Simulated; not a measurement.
# Geometry relaxation of Hf$_{4}$S$_{8}$O (part 1 of 3)

The run: geometry relaxation of Hf$_{4}$S$_{8}$O (slab, 13 atoms in the cell). Method and program: DFT PBE+D3(BJ), scalar-relativistic, plane waves, PAW, PAW set soft_1, spin-polarised.

The input holds or restrains some coordinates. Forces given for the steps count only the free coordinates. Figures and captions count atoms from 1; the log counts them from 0 in places.

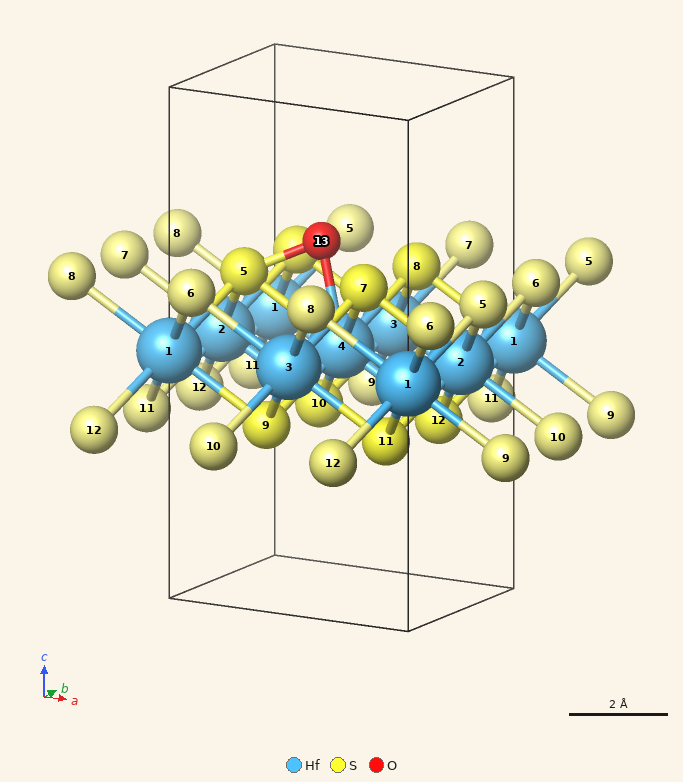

**Figure 1.** The starting structure (ball-and-stick view of the cell of the calculation, with the vacuum cut short, seen slightly off an axis; neighbours outside the cell are drawn fainter; atoms are numbered from 1 in the order of the input). An atom can appear more than once, as a periodic image.

**Input**
```yaml
crystal:
  lattice:
    - [7.2368783256, 1.0e-10, 0.0]
    - [-3.6184391629, 6.267320474, 0.0]
    - [0.0, 0.0, 18.4110910079]
  atoms:
    - { symbol: Hf, position: [0.0, 0.0, 0.2963184258] }
    - { symbol: Hf, position: [0.0, 0.5, 0.2963184258] }
    - { symbol: Hf, position: [0.5, 0.0, 0.2963184258] }
    - { symbol: Hf, position: [0.5, 0.5, 0.2963184258] }
    - { symbol: S, position: [0.1666666667, 0.3333333333, 0.3753765057] }
    - { symbol: S, position: [0.1666666667, 0.8333333333, 0.3753765057] }
    - { symbol: S, position: [0.6666666667, 0.3333333333, 0.3753765057] }
    - { symbol: S, position: [0.6666666667, 0.8333333333, 0.3753765057] }
    - { symbol: S, position: [0.3333333333, 0.1666666667, 0.2172603459] }
    - { symbol: S, position: [0.3333333333, 0.6666666667, 0.2172603459] }
    - { symbol: S, position: [0.8333333333, 0.1666666667, 0.2172603459] }
    - { symbol: S, position: [0.8333333333, 0.6666666667, 0.2172603459] }
    - { symbol: O, position: [0.4166666667, 0.5, 0.4106395072], spin: 2.0 }
basis:
  ecutwfc: 420
kpoints:
  mp_grid: { grid: [6, 6, 1] }
hamiltonian:
  xc: pbe
  pseudopotentials: { kind: paw, paw: { folder: soft_1 } }
  dispersion: d3bj
scf:
  occupations: { method: gaussian, width: 0.05 }
output:
  forces: true
  eigenvalues: true
  populations: true
  write_density: true
  write_potential: true
  elf: true
  volumetric_format: npy
magnetization:
  spin_polarized: true
relax:
  adjacent_minimum: "off"
  f_tol: 0.025
  max_steps: 16
  constraints:
    - { sites: [0, 1, 2, 3, 4, 5, 6, 7, 8, 9, 10, 11] }
    - { sites: [12], fix: xy }
efield:
  axis: 3
  dipole_correction: true
  ramp_width: 0.04
```

Machine: 4 threads of Arm Neoverse V2, 24 GiB of memory available, shared host.

Launched with:
```bash
dft run input.yaml --threads 4 --pin off --max-ram 12288MiB --backend cpu --events-out ev --progress --plain --runs-dir out
```

**Output**
```
Engine: dft, aarch64-unknown-linux-gnu
Pseudopotentials: kind: paw
Pseudopotential: Hf, paw, valence charge 26, recommended cutoff 420 eV (normal), [file]
Pseudopotential: S, paw, valence charge 6, recommended cutoff 420 eV (normal), [file]
Pseudopotential: O, paw, valence charge 6, recommended cutoff 420 eV (normal), [file]
Functional definition: PBE
  parameter kappa = 0.804
  parameter beta = 0.06672455060314922
  exchange = pbe_x(kappa = kappa, mu = beta*pi^2/3)
  correlation = pbe_c(beta = beta)
Crystal: 13 atoms, lattice volume = 835.050 Å³
Basis set: ecut = 420 eV, 16249 PW (Γ), exchange–correlation on 100×100×250 points (8 copies of the dense FFT grid, shifted against one another)
Bands: 96, of which v1, the nominal top of the filled ones, is band 79 counted from 1 (78 counted from 0)
Symmetry: 1 space group operations
k-points: 20 of 36 (time reversal used)
Non-local potential: Hf, projectors of the file, l = 0: 3, l = 1: 2, l = 2: 2, l = 3: 3
Non-local potential: S, projectors of the file, l = 0: 2, l = 1: 2, l = 2: 1
Non-local potential: O, projectors of the file, l = 0: 2, l = 1: 2, l = 2: 1
PAW form: soft (Blöchl's): semilocal exchange-correlation on the pseudo side does not see the compensation charge
PAW one-centre angular grid: Hf, 590 points (default); XC on 64 Gauss nodes
PAW one-centre angular grid: S, 110 points (default); XC on 64 Gauss nodes
PAW one-centre angular grid: O, 110 points (default); XC on 64 Gauss nodes
Initial density: superposition of atomic densities (neutral atoms: chi_scale 0, normalization atom)
Starting moments: Σ|m| = 2 μB on 1 of 13 sites
Initial wavefunctions: pseudopotential atomic-orbital guess
Functional: x = pbe(κ = 0.804, μ = 0.2195149727645171), c = pbe(β = 0.06672455060314922)
SCF iter   1: F=—  HF=-70691.653197 eV  |F-HF|=—  |Δ(HF+E_count)|=         —  Δρ=2.51e-2 (↑1.99e-2 ↓2.51e-2)  dr2=1.25e1  dr2_m=1.90e0  M=0.046 μB ∫|m|=0.802 μB  β_m=0.31  ethr=3.10e-3  p=-0.000 e·Å  D=-9.69e-7 V/Å  ΔV_dip=0.00 eV  dr2_dipole=1.22e-2  V_vac-E_F(+/−)=6.00/6.00 eV  ⟨swp⟩=8.0  Hψ=17811  notcnv=0  defer=31
Mixer restart at iter 1: flushing history
efield: sawtooth ramp at fractional position 0.7939 (placed from the atoms, in the widest stretch of the axis that holds none; the zero of the levels goes with the place), width 0.0400; the density the first Hamiltonian is built on has a dipole p = -0.000 e·Å; the dipole correction subtracts the counter field D = -9.69e-7 V/Å, which shifts the + side's vacuum level by +0.00 eV against the − side's; the planar-averaged density in the ramp window peaks in size at 2.5e-6 e/Å³
preconditioner: auto → LDOS  [metal: Δε(μ)=0.008 eV  Ē_g=11.631 eV  σ=0.050 eV  W_gap=0.09  n_scr=138 (ndim 8)  ℏωp=14.4 eV  f_vac=0.653  D(μ)=1.48/eV (n_scr^D=2)]
spin=Collinear: LDOS preconditioning applied to the charge; magnetization (m = ρ↑ − ρ↓) channel mixes plain (no charge-response kernel on spin).
SCF iter   2: F=—  HF=-70690.152570 eV  |F-HF|=—  |Δ(HF+E_count)|=    1.50e0  Δρ=1.66e-2 (↑1.37e-2 ↓1.66e-2)  dr2=2.70e0  dr2_m=1.18e0  M=0.000 μB ∫|m|=0.646 μB  β_m=0.30  ethr=3.10e-3  p=0.046 e·Å  D=1.00e-2 V/Å  ΔV_dip=-0.18 eV  dr2_dipole=7.95e-3  V_vac-E_F(+/−)=5.77/5.96 eV  ⟨swp⟩=3.0  Hψ=6768  notcnv=0  defer=435  κ⁻¹=1.0e0(r=1)
preconditioner: auto → Resta (q_TF=auto, 2.067 Å⁻¹)  ε∞=2.5  [insulator: Δε(μ)=0.182 eV  Ē_g=11.802 eV  σ=0.050 eV  W_gap=0.99  n_scr=138 (ndim 8)  ℏωp=14.4 eV  f_vac=0.657  D(μ)=0.02/eV (n_scr^D=0)  ε∞_Penn≈2.5  vacuum switching on, ρ_ref=1.0e-2 e/Å³]
spin=Collinear: Resta preconditioning applied to the charge; magnetization (m = ρ↑ − ρ↓) channel mixes plain (no charge-response kernel on spin).
density mixer auto → broyden: gapped, with many states about μ (density of states about μ 0.26 of a free-electron gas's, 138 screened modes)
SCF iter   3: F=—  HF=-70690.675775 eV  |F-HF|=—  |Δ(HF+E_count)|=   5.23e-1  Δρ=9.23e-3 (↑8.90e-3 ↓9.23e-3)  dr2=3.72e-1  dr2_m=4.80e-1  M=0.000 μB ∫|m|=0.436 μB  β_m=0.31  ethr=1.71e-3  p=-0.007 e·Å  D=-1.58e-3 V/Å  ΔV_dip=0.03 eV  dr2_dipole=9.08e-6  V_vac-E_F(+/−)=5.73/5.70 eV  ⟨swp⟩=3.0  Hψ=6748  notcnv=0  defer=435  κ⁻¹=6.0e-2(r=2)
SCF iter   4: F=—  HF=-70691.011856 eV  |F-HF|=—  |Δ(HF+E_count)|=   3.36e-1  Δρ=5.18e-3 (↑4.93e-3 ↓5.18e-3)  dr2=9.77e-2  dr2_m=1.60e-1  M=0.000 μB ∫|m|=0.270 μB  β_m=0.30  ethr=2.36e-4  p=-0.010 e·Å  D=-2.13e-3 V/Å  ΔV_dip=0.04 eV  dr2_dipole=1.38e-3  V_vac-E_F(+/−)=5.72/5.68 eV  ⟨swp⟩=2.9  Hψ=7151  notcnv=0  defer=441  κ⁻¹=1.9e-2(r=3)
SCF iter   5: F=—  HF=-70691.147814 eV  |F-HF|=—  |Δ(HF+E_count)|=         —  Δρ=2.27e-3 (↑2.27e-3 ↓1.85e-3)  dr2=1.76e-2  dr2_m=2.86e-2  M=0.000 μB ∫|m|=0.100 μB  β_m=0.31  ethr=6.19e-5  p=-0.037 e·Å  D=-7.92e-3 V/Å  ΔV_dip=0.15 eV  dr2_dipole=1.21e-4  V_vac-E_F(+/−)=5.80/5.65 eV  ⟨swp⟩=2.5  Hψ=6435  notcnv=0  defer=441  κ⁻¹=1.9e-2(r=3)
SCF iter   6: F=—  HF=-70691.140863 eV  |F-HF|=—  |Δ(HF+E_count)|=   6.95e-3  Δρ=1.25e-3 (↑1.25e-3 ↓9.11e-4)  dr2=5.08e-3  dr2_m=7.59e-3  M=0.000 μB ∫|m|=0.069 μB  β_m=0.30  ethr=1.11e-5  p=-0.037 e·Å  D=-7.96e-3 V/Å  ΔV_dip=0.15 eV  dr2_dipole=4.15e-6  V_vac-E_F(+/−)=5.82/5.67 eV  ⟨swp⟩=2.0  Hψ=6945  notcnv=0  defer=442  κ⁻¹=1.2e-3(r=4)
SCF iter   7: F=—  HF=-70691.141046 eV  |F-HF|=—  |Δ(HF+E_count)|=   1.83e-4  Δρ=4.62e-4 (↑4.62e-4 ↓3.85e-4)  dr2=8.74e-4  dr2_m=9.75e-4  M=0.000 μB ∫|m|=0.035 μB  β_m=0.31  ethr=3.21e-6  p=-0.038 e·Å  D=-8.19e-3 V/Å  ΔV_dip=0.15 eV  dr2_dipole=3.06e-7  V_vac-E_F(+/−)=5.84/5.68 eV  ⟨swp⟩=2.3  Hψ=6399  notcnv=0  defer=445  κ⁻¹=5.3e-5(r=5)
SCF iter   8: F=—  HF=-70691.142759 eV  |F-HF|=—  |Δ(HF+E_count)|=   1.71e-3  Δρ=1.48e-4 (↑1.47e-4 ↓1.48e-4)  dr2=2.27e-4  dr2_m=9.22e-5  M=0.000 μB ∫|m|=0.014 μB  β_m=0.34  ethr=5.53e-7  p=-0.038 e·Å  D=-8.18e-3 V/Å  ΔV_dip=0.15 eV  dr2_dipole=2.11e-6  V_vac-E_F(+/−)=5.83/5.68 eV  ⟨swp⟩=2.5  Hψ=7193  notcnv=0  defer=445  κ⁻¹=7.3e-6(r=6)
SCF iter   9: F=—  HF=-70691.143080 eV  |F-HF|=—  |Δ(HF+E_count)|=   3.21e-4  Δρ=9.78e-5 (↑6.86e-5 ↓9.78e-5)  dr2=3.50e-5  dr2_m=4.14e-5  M=0.000 μB ∫|m|=0.006 μB  β_m=0.33  ethr=1.43e-7  p=-0.036 e·Å  D=-7.88e-3 V/Å  ΔV_dip=0.15 eV  dr2_dipole=1.07e-8  V_vac-E_F(+/−)=5.82/5.68 eV  ⟨swp⟩=2.8  Hψ=7265  notcnv=0  defer=446  κ⁻¹=1.8e-6(r=7)
SCF iter  10: F=—  HF=-70691.143080 eV  |F-HF|=—  |Δ(HF+E_count)|=   2.47e-7  Δρ=2.95e-5 (↑2.64e-5 ↓2.95e-5)  dr2=1.14e-5  dr2_m=2.07e-6  M=0.000 μB ∫|m|=0.002 μB  β_m=0.30  ethr=2.22e-8  p=-0.036 e·Å  D=-7.85e-3 V/Å  ΔV_dip=0.14 eV  dr2_dipole=8.57e-8  V_vac-E_F(+/−)=5.82/5.68 eV  ⟨swp⟩=2.5  Hψ=6812  notcnv=0  defer=446  κ⁻¹=9.6e-7(r=8)
SCF iter  11: F=—  HF=-70691.143079 eV  |F-HF|=—  |Δ(HF+E_count)|=   7.35e-7  Δρ=6.41e-6 (↑6.41e-6 ↓5.33e-6)  dr2=8.64e-7  dr2_m=5.71e-8  M=0.000 μB ∫|m|=0.000 μB  β_m=0.30  ethr=7.20e-9  p=-0.036 e·Å  D=-7.77e-3 V/Å  ΔV_dip=0.14 eV  dr2_dipole=6.56e-8  V_vac-E_F(+/−)=5.82/5.68 eV  ⟨swp⟩=2.0  Hψ=6389  notcnv=0  defer=446  κ⁻¹=9.4e-7(r=8)
SCF iter  12: F=—  HF=-70691.143081 eV  |F-HF|=—  |Δ(HF+E_count)|=   1.26e-6  Δρ=6.68e-6 (↑5.13e-6 ↓6.68e-6)  dr2=1.27e-6  dr2_m=4.04e-8  M=0.000 μB ∫|m|=0.000 μB  β_m=0.30  ethr=5.47e-10  p=-0.036 e·Å  D=-7.78e-3 V/Å  ΔV_dip=0.14 eV  dr2_dipole=7.39e-8  V_vac-E_F(+/−)=5.82/5.68 eV  ⟨swp⟩=21.4  Hψ=40204  notcnv=0  κ⁻¹=3.9e-7(r=8)
SCF iter  13: F=-70691.143081 eV  HF=-70691.143081 eV  |F-HF|=6.26e-8  |Δ(HF+E_count)|=   3.46e-8  Δρ=3.01e-6 (↑1.69e-6 ↓3.01e-6)  dr2=1.29e-7  dr2_m=2.07e-8  M=0.000 μB ∫|m|=0.000 μB  ethr=5.47e-10  p=-0.036 e·Å  D=-7.80e-3 V/Å  ΔV_dip=0.14 eV  dr2_dipole=6.73e-9  V_vac-E_F(+/−)=5.82/5.68 eV  ⟨swp⟩=12.5  Hψ=31066  notcnv=0
WARN: the starting moments were not kept: the SCF closed with an absolute magnetisation of 2.9e-4 μB, where they sum to 2 μB in size (1 site). That is at most 0.1 of that sum. Measured as dr2_m measures the in/out step, that magnetisation stands 1.0e-8 eV from none, at or under the dr2_threshold of 1.6e-5 eV: it is no larger than a step whose dr2_m would equal this threshold. The system may hold no moment; this SCF shows only that its start led to no more than that. To try another start: raise the starting moments (crystal.atoms[].spin, magnetization.per_species, magnetization.initial_magnetization, or on a non-collinear deck that types none of these the spinor_matrix: blocks that start its atoms; where the total moment is fixed, keep their sum and leave initial_magnetization as it is; typed ones take the place of any that the run laid by itself, positive ones on a crystal's lanthanoids without a Hubbard term where scf.initial_density.shell_occupations: [] is typed) or, if the notice of its spin-set hold's release reads "site moments contracting" or "site moments show no strong build", lengthen the hold (scf.mixing.spin_hold: { on: { confirm: 4 } }). Each may lead to a state that holds a moment. A second SCF, from the converged charge density, with the starting moments and any scf.initial_density.shell_occupations laid on it anew, would have followed, and was not run: the deck does not ask for one (magnetization.retry_lost_moments is false, the default). To let it run, set magnetization.retry_lost_moments: true and run the deck again, where that key's refused combinations let it; where memory then withholds it, that run's warning says so.
SCF 1 converged in 13 iterations: F = -70691.143081 eV  dr2 = 1.29e-7
  greatest PAW one-centre occupation: 0.999 electrons in one spin orbital (limit 2), on the Hf atom at site 2 (counted from 0), in its partial waves of l = 0
relax step   1: F+E_penalty+E_count = -70691.14308061 eV  Δ(F+E_penalty+E_count) = +0.000e0 eV  max|allowed force component| = 1.139e0 eV/Å  Δτ_max = 0.0000 Å  (13 SCF iters, dr2 threshold 1.56e-5 eV, accepted)
Initial density: handed on by an earlier stage of this run
Starting moments: Σ|m| = 2 μB on 1 of 13 sites; this step starts from the density that it was given
Initial wavefunctions: those handed on with the density
iter 1 solved again at ethr=1.04e-5 eV; its pass at ethr=3.10e-3 eV (dr2=1.64e-2 eV) is discarded
SCF iter   1: F=—  HF=-70691.158449 eV  |F-HF|=—  |Δ(HF+E_count)|=         —  Δρ=2.82e-3 (↑2.63e-3 ↓2.82e-3)  dr2=1.69e-2  dr2_m=4.68e-2  M=0.000 μB ∫|m|=0.037 μB  β_m=0.30  ethr=1.04e-5  p=-0.036 e·Å  D=-7.80e-3 V/Å  ΔV_dip=0.14 eV  dr2_dipole=7.35e-4  V_vac-E_F(+/−)=5.81/5.67 eV  ⟨swp⟩=3.0  Hψ=12669  notcnv=0  defer=451
efield: sawtooth ramp at fractional position 0.7939 (handed on by an earlier solve), width 0.0400; the density the first Hamiltonian is built on has a dipole p = -0.036 e·Å; the dipole correction subtracts the counter field D = -7.80e-3 V/Å, which shifts the + side's vacuum level by +0.14 eV against the − side's; the planar-averaged density in the ramp window peaks in size at 2.6e-6 e/Å³
preconditioner: auto → Resta (q_TF=auto, 2.067 Å⁻¹)  ε∞=2.5  [insulator: Δε(μ)=0.695 eV  Ē_g=11.796 eV  σ=0.050 eV  W_gap=1.00  n_scr=138 (ndim 8)  ℏωp=14.4 eV  f_vac=0.665  D(μ)=0.00/eV (n_scr^D=0)  ε∞_Penn≈2.5  vacuum switching on, ρ_ref=1.0e-2 e/Å³]
spin=Collinear: Resta preconditioning applied to the charge; magnetization (m = ρ↑ − ρ↓) channel mixes plain (no charge-response kernel on spin).
SCF iter   2: F=—  HF=-70691.174176 eV  |F-HF|=—  |Δ(HF+E_count)|=   1.57e-2  Δρ=2.04e-3 (↑1.94e-3 ↓2.04e-3)  dr2=7.07e-3  dr2_m=2.54e-2  M=0.000 μB ∫|m|=0.028 μB  β_m=0.30  ethr=1.04e-5  p=-0.025 e·Å  D=-5.41e-3 V/Å  ΔV_dip=0.10 eV  dr2_dipole=6.72e-7  V_vac-E_F(+/−)=5.78/5.68 eV  ⟨swp⟩=2.0  Hψ=5530  notcnv=0  defer=452  κ⁻¹=1.0e0(r=1)
density mixer auto → broyden: gapped, where msr1 would fit the directions that read negative (density of states about μ 0.21 of a free-electron gas's, 138 screened modes)
SCF iter   3: F=—  HF=-70691.192873 eV  |F-HF|=—  |Δ(HF+E_count)|=   1.87e-2  Δρ=6.81e-4 (↑6.81e-4 ↓6.40e-4)  dr2=6.14e-4  dr2_m=3.01e-3  M=0.000 μB ∫|m|=0.011 μB  β_m=0.30  ethr=4.47e-6  p=-0.023 e·Å  D=-5.02e-3 V/Å  ΔV_dip=0.09 eV  dr2_dipole=3.10e-5  V_vac-E_F(+/−)=5.77/5.67 eV  ⟨swp⟩=2.5  Hψ=7229  notcnv=0  defer=451  κ⁻¹=1.5e-1(r=2)
SCF iter   4: F=—  HF=-70691.195377 eV  |F-HF|=—  |Δ(HF+E_count)|=   2.50e-3  Δρ=1.76e-4 (↑1.76e-4 ↓1.19e-4)  dr2=2.24e-4  dr2_m=1.06e-4  M=0.000 μB ∫|m|=0.003 μB  β_m=0.30  ethr=3.88e-7  p=-0.020 e·Å  D=-4.33e-3 V/Å  ΔV_dip=0.08 eV  dr2_dipole=6.38e-6  V_vac-E_F(+/−)=5.76/5.68 eV  ⟨swp⟩=3.0  Hψ=7734  notcnv=0  defer=450  κ⁻¹=1.2e-2(r=3)
iter 5 did not close the SCF: its close was put off for a magnetic moment that had not settled (scf_convergence_deferred on its scf_iter line)
SCF iter   5: F=-70691.195360 eV  HF=-70691.195381 eV  |F-HF|=2.12e-5  |Δ(HF+E_count)|=   4.85e-6  Δρ=6.81e-5 (↑6.81e-5 ↓5.18e-5)  dr2=4.83e-5  dr2_m=9.99e-6  M=0.000 μB ∫|m|=0.002 μB  β_m=0.30  ethr=5.13e-8  p=-0.022 e·Å  D=-4.67e-3 V/Å  ΔV_dip=0.09 eV  dr2_dipole=6.59e-7  V_vac-E_F(+/−)=5.77/5.68 eV  ⟨swp⟩=21.4  Hψ=45399  notcnv=0  κ⁻¹=9.7e-4(r=4)
iter 6 did not close the SCF: its close was put off for a magnetic moment that had not settled (scf_convergence_deferred on its scf_iter line)
SCF iter   6: F=-70691.195374 eV  HF=-70691.195374 eV  |F-HF|=6.24e-7  |Δ(HF+E_count)|=   7.02e-6  Δρ=1.54e-5 (↑1.52e-5 ↓1.54e-5)  dr2=3.04e-6  dr2_m=4.62e-7  M=0.000 μB ∫|m|=0.001 μB  β_m=0.30  ethr=3.06e-8  p=-0.022 e·Å  D=-4.85e-3 V/Å  ΔV_dip=0.09 eV  dr2_dipole=2.41e-8  V_vac-E_F(+/−)=5.77/5.68 eV  ⟨swp⟩=13.5  Hψ=39175  notcnv=0  κ⁻¹=7.1e-5(r=5)
SCF iter   7: F=-70691.195374 eV  HF=-70691.195375 eV  |F-HF|=5.39e-7  |Δ(HF+E_count)|=   2.74e-7  Δρ=8.22e-6 (↑8.22e-6 ↓7.39e-6)  dr2=1.15e-6  dr2_m=1.12e-7  M=0.000 μB ∫|m|=0.000 μB  ethr=1.92e-9  p=-0.022 e·Å  D=-4.86e-3 V/Å  ΔV_dip=0.09 eV  dr2_dipole=5.41e-8  V_vac-E_F(+/−)=5.77/5.68 eV  ⟨swp⟩=9.2  Hψ=33169  notcnv=0
the starting moments were not kept: the SCF closed with an absolute magnetisation of 4.5e-4 μB, where they sum to 2 μB in size (1 site). That is at most 0.1 of that sum. Measured as dr2_m measures the in/out step, that magnetisation stands 2.3e-8 eV from none, at or under the dr2_threshold of 8.1e-5 eV: it is no larger than a step whose dr2_m would equal this threshold.
SCF 2 converged in 7 iterations: F = -70691.195374 eV  dr2 = 1.15e-6
```
